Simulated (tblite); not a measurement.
## Run report: RuSO3, frequency calculation

System: RuSO3.
Method: GFN1-xTB, R-SCC (tblite 0.8.0).

The geometry was optimised with GFN1-xTB.

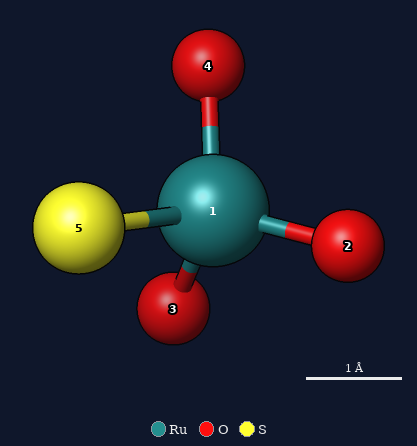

Figure 1. The structure as given in the input (ball-and-stick view, seen at a tilt; atoms are numbered from 1 in the order of the input). Sticks mark near contacts. Bond lengths as drawn: O–Ru 1.61 Å and Ru–S 2.07 Å.

## Key numbers

```tsv
quantity	value
outcome	converged
total energy	−20.972850 hartree
basis functions	30
largest force	0.000 eV/Å
HOMO	−14.00 eV
LUMO	−11.60 eV
zero-point energy	0.011646 hartree
dipole moment	2.37 D
wavenumbers, lowest and highest	250 and 1064 cm⁻¹
hardware	1 thread of Intel Xeon @ 2.50GHz (Skylake/Cascade Lake), 189 GiB of memory available, shared host
wall time	1.1 s
peak memory	0.069 GiB
```

## The input (run.py)
```python
"""GFN1-xTB harmonic vibrations"""
import json
import numpy as np
from tblite.interface import Calculator
from tblite.interface import symbols_to_numbers
from ase.data import atomic_masses

symbols = list(map(str, np.loadtxt("start.xyz", skiprows=2, usecols=0, dtype=str, ndmin=1)))
numbers = np.array(symbols_to_numbers(symbols))
positions = np.loadtxt("start.xyz", skiprows=2, usecols=(1, 2, 3), ndmin=2) / 0.5291772

tb = Calculator("GFN1-xTB", numbers, positions, charge=0, uhf=0)
tb.set("verbosity", 0)
tb.set("accuracy", 0.01)
wfn = tb.singlepoint()
h = 0.005  # bohr
n = positions.size
H, D = np.zeros((n, n)), np.zeros((n, 3))
for a in range(n):
    g, d = [], []
    for sign in (1, -1):
        x = positions.ravel().copy()
        x[a] += sign * h
        tb.update(x.reshape(-1, 3))
        y = tb.singlepoint()
        g.append(y.get('gradient').ravel())
        d.append(y.get('dipole'))
    H[a], D[a] = (g[0] - g[1]) / (2 * h), (d[0] - d[1]) / (2 * h)
mass = np.repeat(atomic_masses[numbers], 3)
H = (H + H.T) / 2 / np.sqrt(np.outer(mass, mass))
# project out translations and rotations
com = positions - atomic_masses[numbers] @ positions / atomic_masses[numbers].sum()
T = [np.tile(v, len(numbers)) for v in np.eye(3)] + [np.cross(com, v).ravel() for v in np.eye(3)]
U, sv, _ = np.linalg.svd((np.array(T) * np.sqrt(mass)).T)
Q = U[:, (sv > 1e-3 * sv.max()).sum():]
w, V = np.linalg.eigh(Q.T @ H @ Q)
freq = np.sign(w) * np.sqrt(np.abs(w)) * 5140.487
inten = (((Q @ V).T / np.sqrt(mass)) @ D) ** 2
inten = inten.sum(axis=1) * 974.88
print(f"E = {wfn.get('energy'):.8f} Eh, max gradient {np.abs(wfn.get('gradient')).max():.2e} Eh/bohr")
print("mode   frequency/cm^-1   IR/(km/mol)")
for i, (v, s) in enumerate(zip(freq, inten), 1):
    print(f"{i:4d} {v:14.2f} {s:14.3f}")
zpe = freq[freq > 0].sum() / 2 / 219474.63
print(f"imaginary modes: {(freq < -10).sum()}, zero-point energy {zpe:.6f} Eh = {zpe * 627.5095:.4f} kcal/mol")
out = {k: np.asarray(wfn.get(k)).tolist() for k in ("energy", "gradient", "charges", "dipole", "orbital-energies", "orbital-occupations")}
out.update(symbols=symbols, positions=(positions * 0.529177210903).tolist(), frequencies=freq.tolist(), intensities=inten.tolist(), zpe=zpe)
json.dump(out, open("results.json", "w"))
```

## File start.xyz
```
5
start geometry
Ru     0.064349     0.110785     0.046159
O      0.036734     0.026876     1.650502
O      1.560932     0.052529    -0.535708
O     -0.748964     1.381775    -0.505954
S     -0.913041    -1.571955    -0.654999
```

Command:
```bash
python run.py
```

## The program's output
```
E = -20.97285029 Eh, max gradient 7.04e-06 Eh/bohr
mode   frequency/cm^-1   IR/(km/mol)
   1         249.91          7.487
   2         249.92          7.489
   3         288.60         37.674
   4         288.60         37.675
   5         313.48         60.361
   6         608.87          9.773
   7         983.98         79.867
   8        1064.34        142.446
   9        1064.35        142.444
imaginary modes: 0, zero-point energy 0.011646 Eh = 7.3080 kcal/mol
```

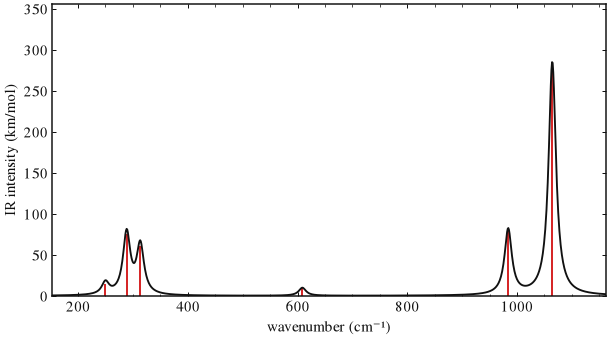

Figure 2. Harmonic infrared spectrum, unscaled: sticks (degenerate modes added up, dark ones marked on the axis) with a Lorentzian envelope of 16 cm⁻¹ full width, scaled to the tallest stick. 9 modes from 250 to 1064 cm⁻¹, none imaginary. The strongest line is at 1064 cm⁻¹ (285 km/mol). All modes, in cm⁻¹ (km/mol): 250 (7.5), 250 (7.5), 289 (38), 289 (38), 313 (60), 609 (9.8), 984 (80), 1064 (142), 1064 (142).

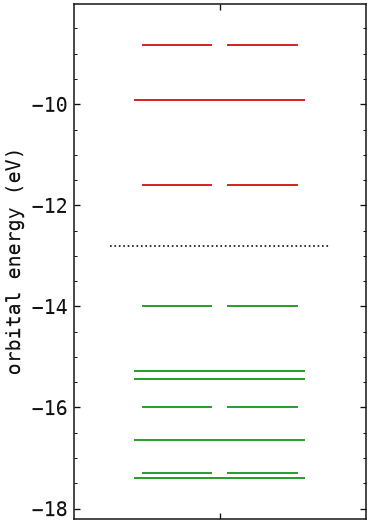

Figure 3. Orbital energies near the frontier; the dotted line parts filled from empty levels, and levels within 0.02 eV of each other stand side by side. Highest filled −14.00 eV, lowest empty −11.60 eV, 2.40 eV apart.

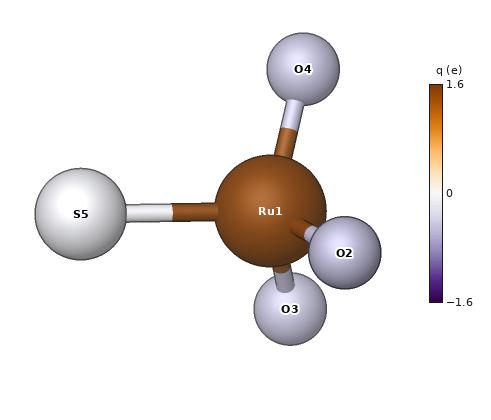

Figure 4. Mulliken charges, as the colour of each atom (ball-and-stick view, seen at a tilt; atoms are numbered from 1 in the order of the input). By element: Ru +1.54, O −0.49 and S −0.08 e.
